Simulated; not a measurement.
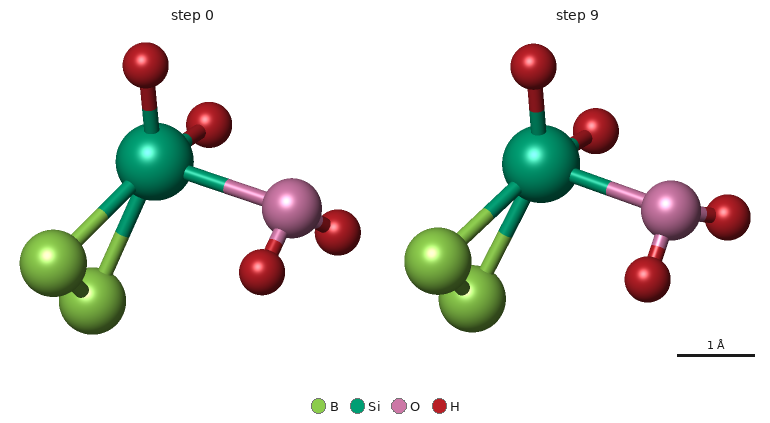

The structure of B2SiH4O before (left) and after (right) a relaxation, at one scale.

The picture is a ball-and-stick view, seen at a tilt.

These are results of RKS PBE0-D4/def2-TZVP, not measurements. (force threshold 0.005 eV/Å; at most 200 steps)

**Summarise the run.**

Over 7 accepted moves (9 points after the start) the energy falls by 1.21 kcal/mol. Largest force component: 0.91 eV/Å at the start, 0.0014 eV/Å at the end. The line search rejected the trial steps at points 5, 8 of the run, counted from 0. The atom that moves furthest after the best rigid fit is an H atom (0.23 Å). By element the largest moves are H 0.23 Å, O 0.08 Å, B 0.08 Å, Si 0.04 Å. Near-neighbour distances that change, for instance: O–Si 2.084 → 1.998 Å, B–B 1.545 → 1.516 Å, H–Si 1.514 → 1.493 Å, B–Si 2.056 → 2.037 Å. Bond angles that change, for instance: Si–O–H 107.9° → 113.2°, H–O–H 104.0° → 107.7°, Si–O–H 94.0° → 96.8°. Cost: 31 s on 2 threads of Arm Neoverse V2, with other jobs on the host.
